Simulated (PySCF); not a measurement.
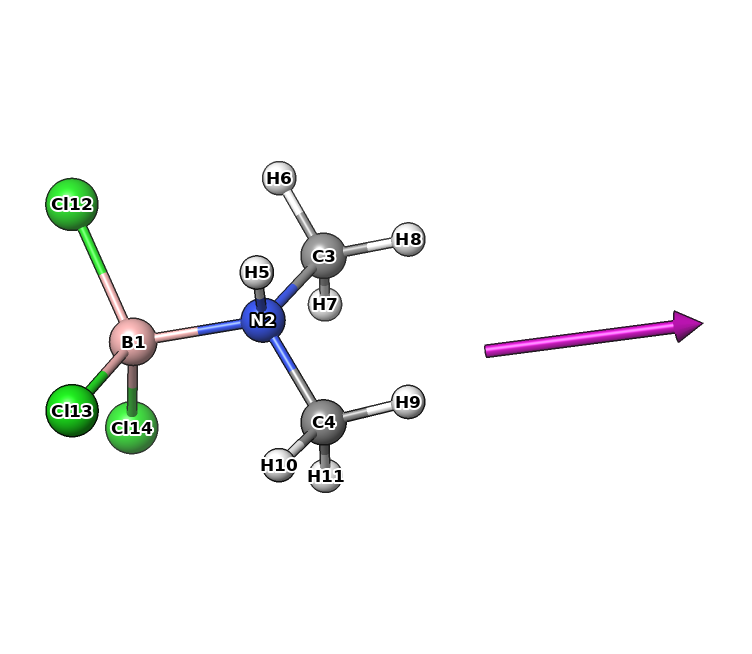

The arrow beside the molecule shows the direction of the dipole moment, from the negative to the positive end (its length means nothing). Computed geometry: PBE0-D3(BJ)/def2-SVP optimisation. No frequency run is at hand to confirm it as a minimum. Properties computed with ωB97X-D/pcSseg-1, gas phase (PySCF 2.14.0).

Question: Estimate the dipole moment.

Answer: 7.06 D; it points from the side of Cl12, Cl13, Cl14 to the side of H8, H9 (the outermost atoms at the two ends).

The wB97X-D/pcSseg-1 NMR shielding run behind this (14 atoms in its input) took 30 s of wall time on one thread of Arm Neoverse V1, with a peak memory of 1.1 GiB. The host was shared, so the time is rough.
